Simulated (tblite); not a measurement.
```xyz
11
charge 0, multiplicity 1
F    -0.2854    2.2518    0.1735
C     0.3723    1.1024    0.0840
S     2.0889    1.1555    0.0897
C     2.2475   -0.5478   -0.0393
P     0.8571   -1.5310   -0.1182
C    -0.2187   -0.1207   -0.0117
C    -1.7007   -0.2919   -0.0291
F    -2.2894    0.3361   -1.0584
F    -2.2940    0.1626    1.0852
F    -2.0261   -1.5893   -0.1351
H     3.2539   -0.9250   -0.0666
```

Work out the structure from the coordinates.

It has 11 atoms: 4 carbon, 1 hydrogen, 4 fluorine, 1 phosphorus and 1 sulfur (C₄HF₄PS). Its SMILES string is `Fc1scpc1C(F)(F)F`. Independent rings (smallest set): 1 of 5 members, 1 of them aromatic. Among its groups: C–F bond. The point group is Cs. Coordination: 3 C trigonal planar; 1 S bent; 1 P bent; 1 C tetrahedral.

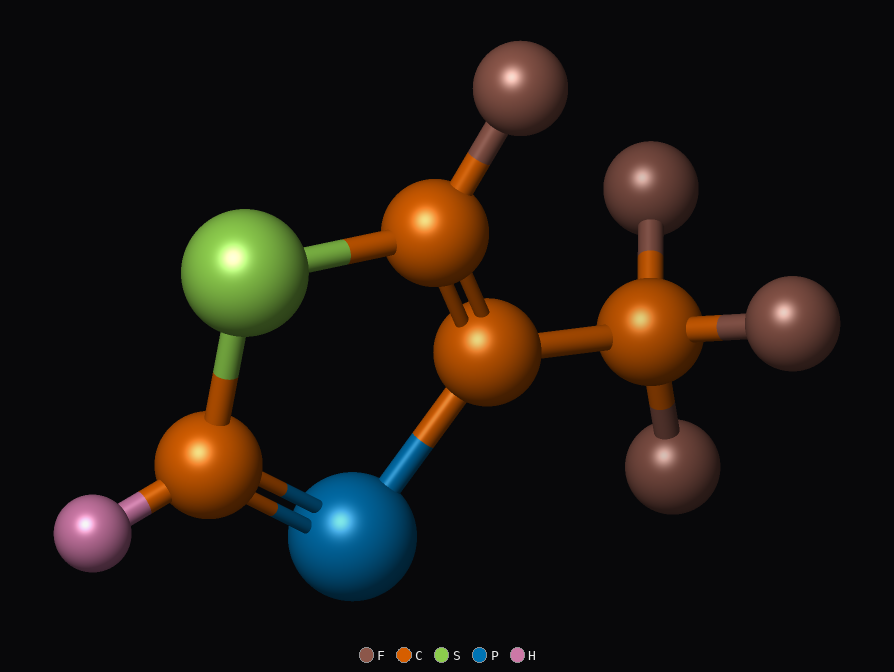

(Drawn from a calculation with tblite.)

Timing: the GFN2-xTB harmonic vibrations run behind this (11 atoms in its input) took 0.44 s on one thread of Arm Neoverse V1, with a peak memory of 0.18 GiB. The host was shared, so the time is rough.
